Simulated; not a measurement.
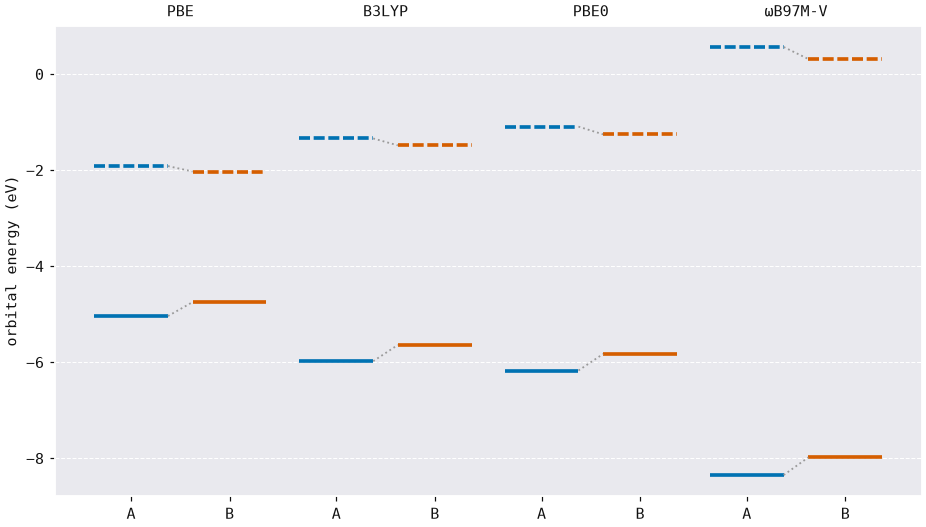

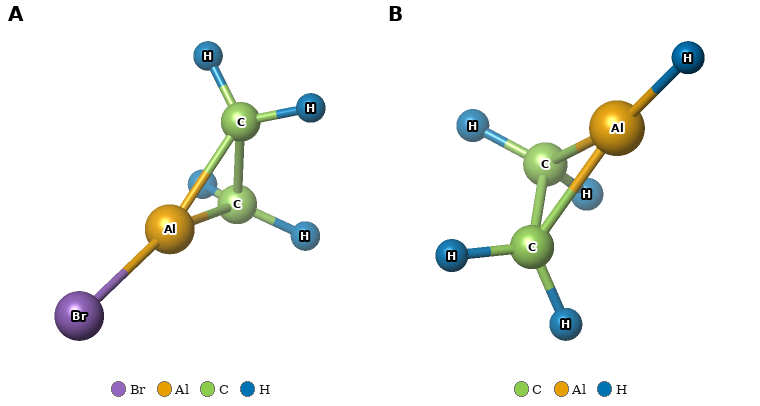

One change: A, C₂H₄AlBr (SMILES [Br][Al]1[CH2][CH2]1), becomes B, C₂H₅Al (SMILES [CH2]1[CH2][AlH]1). Br on Al is replaced by H. HOMO (solid) and LUMO (dashed) computed in def2-TZVPP at PBE0-D4/def2-TZVP geometries, both minima by their frequencies, gas phase. Empty levels above zero depend strongly on the basis.

Q: What does the change do to HOMO and LUMO?

A: PBE: the HOMO rises by 0.29 eV, the LUMO falls by 0.11 eV, and the separation goes from 3.12 to 2.72 eV. B3LYP: the HOMO rises by 0.34 eV, the LUMO falls by 0.14 eV, and the separation goes from 4.64 to 4.16 eV. PBE0: the HOMO rises by 0.35 eV, the LUMO falls by 0.16 eV, and the separation goes from 5.08 to 4.57 eV. ωB97M-V: the HOMO rises by 0.37 eV, the LUMO falls by 0.25 eV, and the separation goes from 8.91 to 8.30 eV.

Q: Do the functionals agree on the effect?

A: They agree on the direction for both levels; the HOMO shift lies between 0.29 and 0.37 eV and the LUMO shift between −0.25 and −0.11 eV, while the separations themselves differ by up to 5.8 eV between functionals.
